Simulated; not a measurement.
# Electrostatic potential of puckered SnSe bilayer

Puckered SnSe bilayer between vacuum on both sides (r²SCAN-D4, 10 × 10 k-points in the plane). The curve is the electrostatic potential energy of an electron, averaged over planes parallel to the surface; zero is the valence edge.

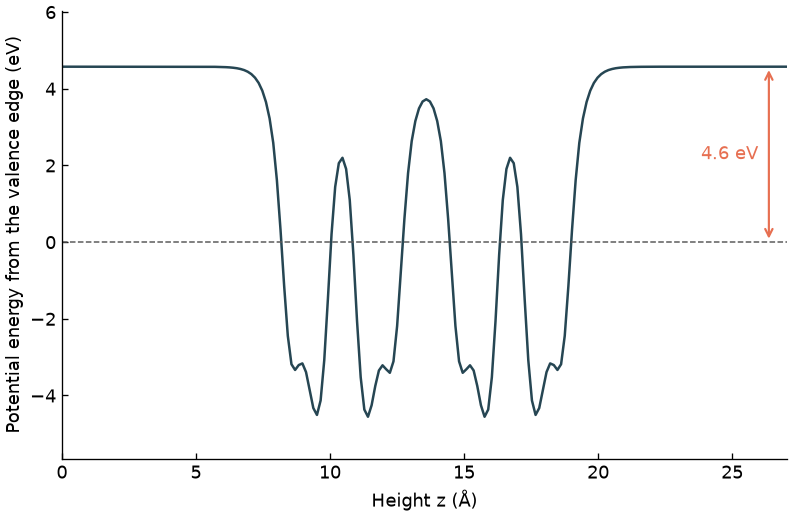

Away from the layers the potential is flat, and its height above the valence edge is the ionisation energy: 4.6 eV on both faces. Near the atoms the curve depends on how their cores are smoothed; only its flat parts count here. Whether such a sheet can be made isn't tested here.

Values given without a source come from calculations.

Measured cost: 2.8 min on 8 threads of Arm Neoverse N1, shared host (SCF, bands and DOS, r2SCAN-D4, SnSe, 8 atoms, k-mesh 10×10×1, cutoff 500 eV).
